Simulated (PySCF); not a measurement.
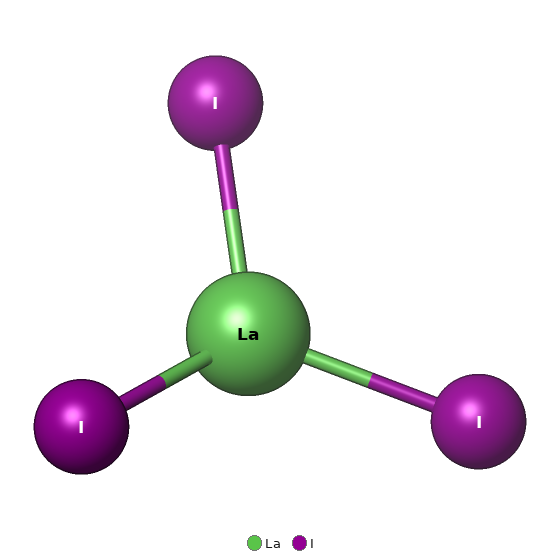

The picture shows a molecular structure as a ball-and-stick model.

Charge 0, singlet. The geometry was computed by an optimisation with B3LYP/def2-SVP with core potentials.

**What is the molecular formula?**

LaI₃, 4 atoms: 1 lanthanum and 3 iodine.

**How many atoms are distinct by symmetry?**

2: 1 La, 3 I.

**Count the bonded pairs by element.**

3 I–La. Sticks follow a distance rule.

**What is the point group of this geometry?**

C3v.

The parts below concern this one geometry. Atoms keep their numbers from picture to picture.

### Shape

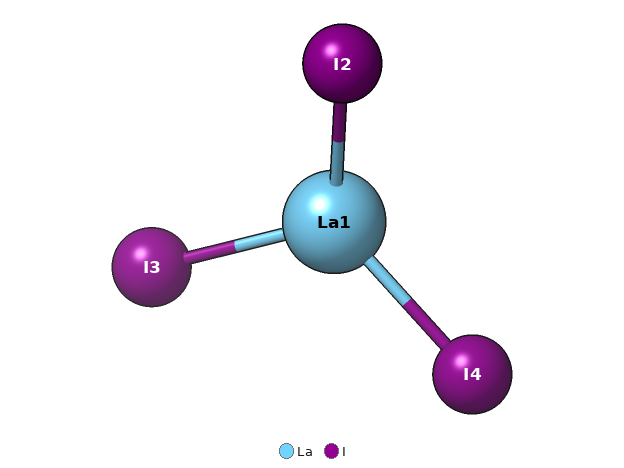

Numbered structure.

Give these bond angles: I2–La1–I3.

| angle | degrees |
| --- | --- |
| I2–La1–I3 | 118.1 |

### Vibrations

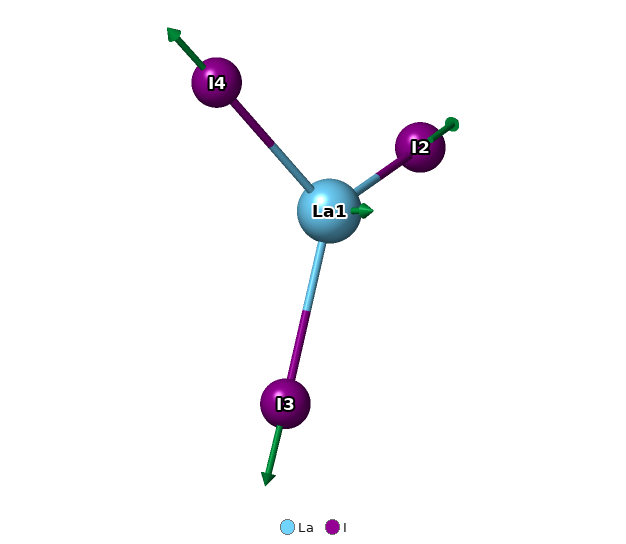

The arrows show one normal mode. Harmonic vibrations computed with RKS-based B3LYP, La def2-SVP with ECP46, I def2-SVP with ECP28; scalar-relativistic core potentials; density fitting (PySCF 2.14.0) at a stationary point of the same level.

**What kind of motion is it?**

Mostly in-phase stretching of 3 La–I bonds.

**Estimate its harmonic wavenumber.**

139 cm⁻¹, symmetry a1 in C3v, infrared intensity 1.5 km/mol; it is mode 4 of 6 counted from the lowest.

### Charges

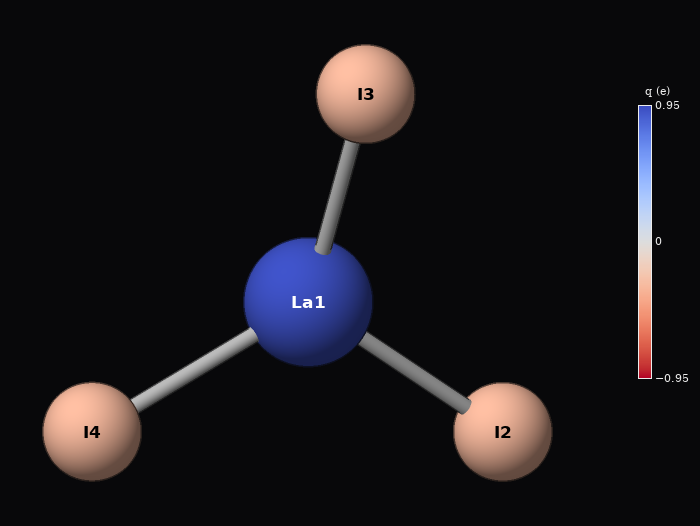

Atoms are coloured by their Mulliken charges. Level of theory: RKS-based B3LYP, La def2-SVP with ECP46, I def2-SVP with ECP28; scalar-relativistic core potentials; density fitting (PySCF 2.14.0).

List the Mulliken charges.

```json
{"atom": "La1", "value (e)": "0.92"}
{"atom": "I2", "value (e)": "−0.31"}
{"atom": "I3", "value (e)": "−0.31"}
{"atom": "I4", "value (e)": "−0.31"}
```

### Electronic properties

Properties computed with RKS-based B3LYP, La def2-SVP with ECP46, I def2-SVP with ECP28; scalar-relativistic core potentials; density fitting (PySCF 2.14.0).

**Give the mean static polarisability at this level.**

142.9 bohr³.

**Estimate the dipole moment.**

2.46 D.

**Give the HOMO energy (Kohn–Sham orbital) at this level.**

−7.32 eV.

**Estimate the HOMO–LUMO gap.**

3.95 eV.

Mulliken values depend strongly on the basis set and can even reverse the polarity of a bond. Its softest mode lies under 30 cm⁻¹, so another, bent or twisted shape can't be ruled out. The search tried a few shapes and spins; others may lie lower.

Time and hardware: the PySCF run behind this (4 atoms in its input) took 61 s (wall time) on 4 threads (processor not recorded).
